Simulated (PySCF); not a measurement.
# Excited-state calculation of C5H4F2

System: C5H4F2.
Method: TDDFT PBE0/def2-SVPD, vertical, gas phase, core orbitals frozen in the response (PySCF 2.14.0).

The geometry comes from this level: GFN2-xTB.

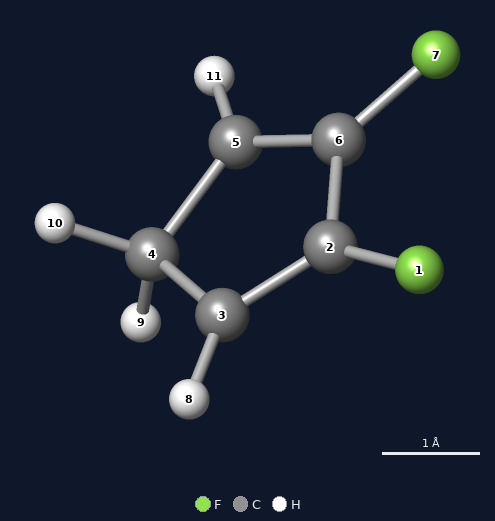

Figure 1. The structure as given in the input (ball-and-stick view, seen at a tilt; atoms are numbered from 1 in the order of the input).

## Input file
```
{"job": {"kind": "uv", "xc": "PBE0", "basis": "def2-SVPD", "nstates": 6, "ntriplets": 2}, "charge": 0, "multiplicity": 1}
F      2.496378    -0.655607     0.259545
C      1.206785    -0.336972     0.130191
C      0.154270    -1.142404     0.321084
C     -1.092118    -0.363098     0.063177
C     -0.594264     0.996746    -0.297616
C      0.743908     0.985652    -0.252069
F      1.565010     2.005860    -0.509384
H      0.170958    -2.174694     0.609661
H     -1.679279    -0.802700    -0.745759
H     -1.737951    -0.334263     0.943042
H     -1.228275     1.824151    -0.547835
```

The first line tells a small driver script what to run in PySCF; the rest is the geometry in Å.

Run on 1 CPU thread, shared host.

Launched with:
```bash
OMP_NUM_THREADS=1 python <driver script> task.json out
```

## Log
```
coarse grid: 10088 points
cycle   1  E = -391.7700237988  dE =  1.209e+00  |g| = 5.652e-01  |ddm| = 5.457e+00
cycle   2  E = -391.7070765442  dE =  6.295e-02  |g| = 7.995e-01  |ddm| = 1.631e+00
cycle   3  E = -391.8287728508  dE = -1.217e-01  |g| = 1.007e-01  |ddm| = 1.089e+00
cycle   4  E = -391.8312294273  dE = -2.457e-03  |g| = 3.975e-02  |ddm| = 2.838e-01
cycle   5  E = -391.8315744244  dE = -3.450e-04  |g| = 1.175e-02  |ddm| = 7.513e-02
cycle   6  E = -391.8315988146  dE = -2.439e-05  |g| = 4.006e-03  |ddm| = 2.283e-02
cycle   7  E = -391.8316026045  dE = -3.790e-06  |g| = 1.878e-04  |ddm| = 6.574e-03
final grid: 100736 points
cycle   8  E = -391.8864145644  dE = -2.708e-05  |g| = 7.244e-03  |ddm| = 1.014e-01
cycle   9  E = -391.8864035402  dE =  1.102e-05  |g| = 1.069e-02  |ddm| = 2.507e-02
cycle  10  E = -391.8864264280  dE = -2.289e-05  |g| = 1.042e-03  |ddm| = 1.379e-02
cycle  11  E = -391.8864266420  dE = -2.140e-07  |g| = 1.828e-04  |ddm| = 1.608e-03
cycle  12  E = -391.8864266469  dE = -4.859e-09  |g| = 1.015e-04  |ddm| = 5.476e-04
cycle  13  E = -391.8864266493  dE = -2.473e-09  |g| = 2.844e-05  |ddm| = 1.996e-04
cycle  14  E = -391.8864266495  dE = -2.010e-10  |g| = 4.211e-06  |ddm| = 6.779e-05
```

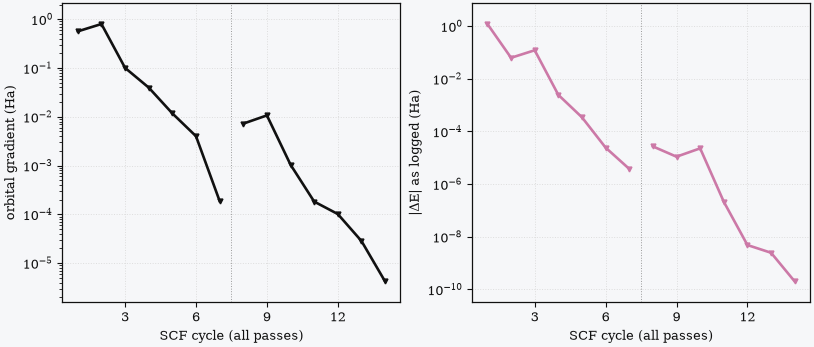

Figure 2. Convergence of the self-consistent field: orbital gradient and size of the energy change against the SCF cycle. The dotted line marks the change from a coarse to the final integration grid. The first 7 cycles use a coarse grid, the final grid takes over at cycle 8, and the field converges after 14 cycles in all.

```
converged SCF energy = -391.8864266495

Static polarisability (au): isotropic 55.977, principal 39.126 61.177 67.630

Singlet excitations
state   eV       nm        f      main configurations
  1   5.2958    234.1   0.09558   H->L 0.98
  2   6.2496    198.4   0.00000   H->L+1 0.93
  3   6.4988    190.8   0.00000   H->L+2 0.94
  4   6.7274    184.3   0.05169   H-1->L 0.74, H->L+4 0.25
  5   7.1787    172.7   0.03309   H->L+3 0.98
  6   7.6763    161.5   0.00307   H-2->L 0.98

Triplet excitations (Tamm-Dancoff, eV): 3.1639 5.0101
```

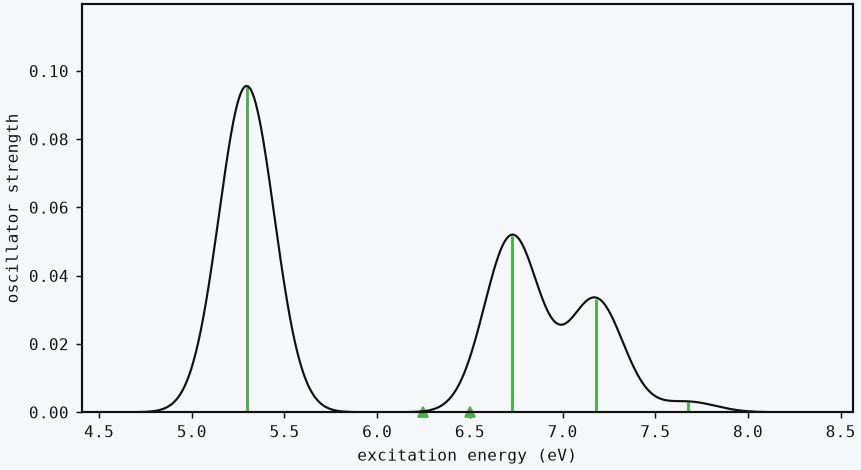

Figure 3. Computed excitations as sticks (degenerate states added up, dark ones marked on the axis), with a Gaussian envelope of 0.35 eV full width at half maximum, scaled to the tallest. Of the 6 states the lowest lies at 5.30 eV (f = 0.096); the strongest line is at 5.30 eV, or 234 nm (f = 0.096).

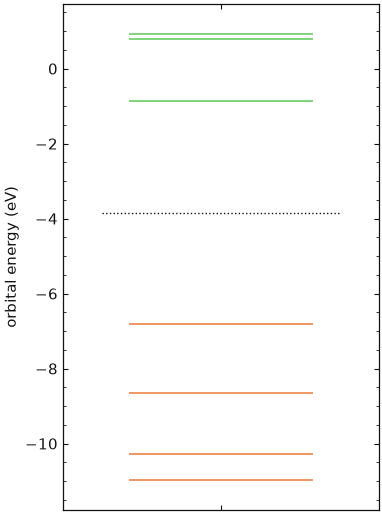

Figure 4. Orbital energies near the frontier; the dotted line parts filled from empty levels, and levels within 0.02 eV of each other stand side by side. Highest filled −6.80 eV, lowest empty −0.87 eV, 5.93 eV apart.

## Summary

```json
{"quantity": "outcome", "value": "converged"}
{"quantity": "total energy", "value": "−391.886427 hartree"}
{"quantity": "HOMO", "value": "−6.81 eV"}
{"quantity": "LUMO", "value": "−0.87 eV"}
{"quantity": "dipole moment", "value": "2.96 D"}
{"quantity": "mean polarisability", "value": "55.98 a.u."}
{"quantity": "lowest singlet excitation", "value": "5.30 eV"}
{"quantity": "wall time", "value": "15 s"}
{"quantity": "peak memory", "value": "0.73 GiB"}
```

Hardware: one thread of Arm Neoverse V2. The machine was shared with other jobs.
